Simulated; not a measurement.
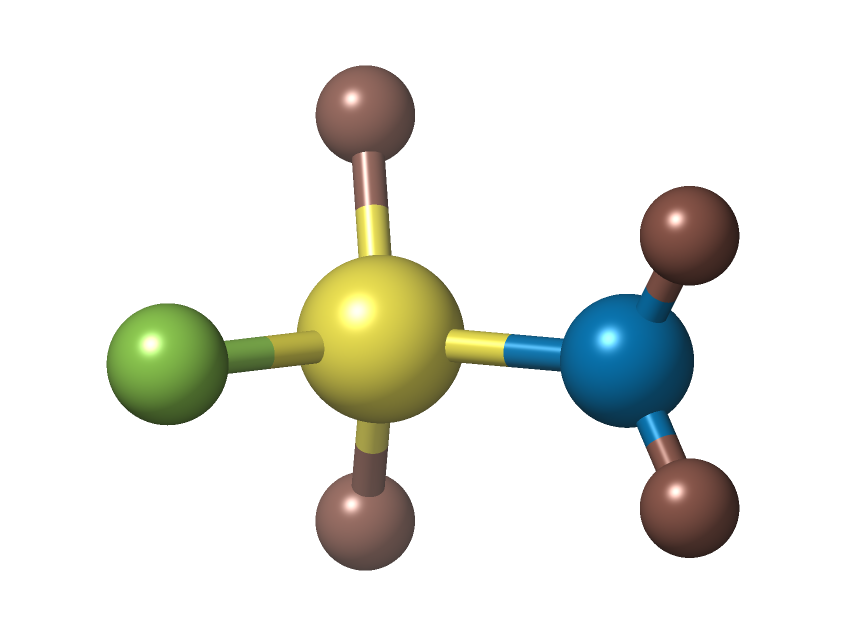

Rendered structure (ball-and-stick style). Every bond is drawn as one stick, whatever its order. Colours: silicon yellow, fluorine green, hydrogen brown, nitrogen blue.

Computed geometry: PBE0-D4/def2-TZVP optimisation.

Describe the molecule.

It has 7 atoms: 1 fluorine, 4 hydrogen, 1 nitrogen and 1 silicon (FH4NSi). This geometry has Cs symmetry. Coordination, clear cases only: 1 Si tetrahedral.

More results for the same structure follow; atom numbers are the same in all pictures, views and colours differ.

## Vibrations

Harmonic vibrations computed with RKS PBE0-D4/def2-TZVP at a stationary point of the same level.

How many vibrational modes are there, and where do they lie?

15 modes: 266, 295, 381, 561, 801, 829, 899, 904, 941, 963, 1585, 2256, 2262, 3616, 3710 cm⁻¹.

## Charges

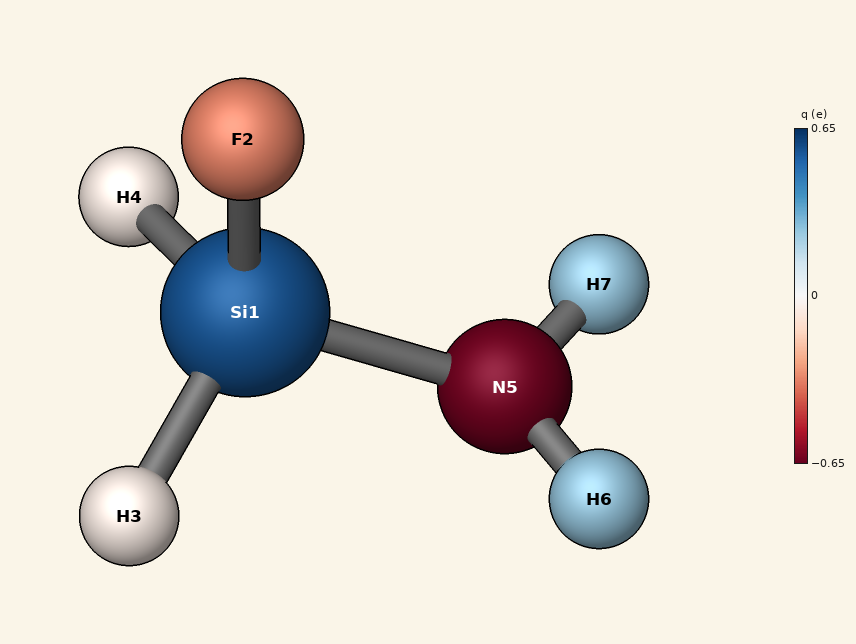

Atoms are coloured by their Mulliken charges. Properties computed with RKS PBE0-D4/def2-TZVP.

Which atom carries the highest charge (most positive or least negative)?

Si1 (0.56 e).

And the lowest?

N5 (−0.63 e).

Give the Mulliken charges atom by atom.

```tsv
atom	value (e)
Si1	0.56
F2	−0.32
H3	−0.05
H4	−0.05
N5	−0.63
H6	0.25
H7	0.25
```

## Electronic properties

Method: RHF-CCSD(T), frozen core/def2-TZVPP.

What is the T1 diagnostic?

0.011.

## Dipole moment

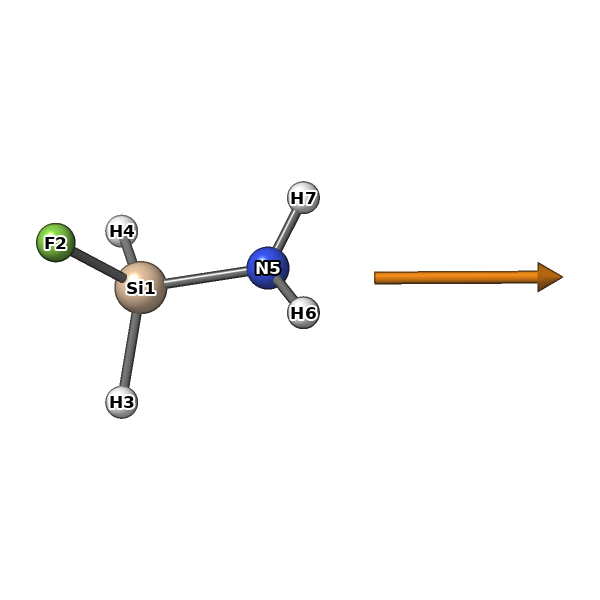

The arrow beside the molecule shows the direction of the dipole moment, from the negative to the positive end (its length means nothing). Level of theory: RKS PBE0-D4/def2-TZVP.

Estimate the dipole moment.

1.99 D; it points from the side of F2 to the side of H6, H7 (the outermost atoms at the two ends).

Mulliken values depend strongly on the basis set and can even reverse the polarity of a bond.

Wall times with 7 atoms in the input: PBE0-D4/def2-TZVP relaxation, 7.5 s; CCSD(T)/def2-TZVPP, 9.5 s; PBE0-D4/def2-TZVP vibrational analysis, 24 s. They ran on 4 threads of Arm Neoverse V1. Launch command: `dft run in.yaml --threads 4 --pin off --events-out ev --progress --plain --max-ram 9574MiB`. The times give a sense of scale, and aren't a controlled comparison. The hosts were shared, and the program was a development build.
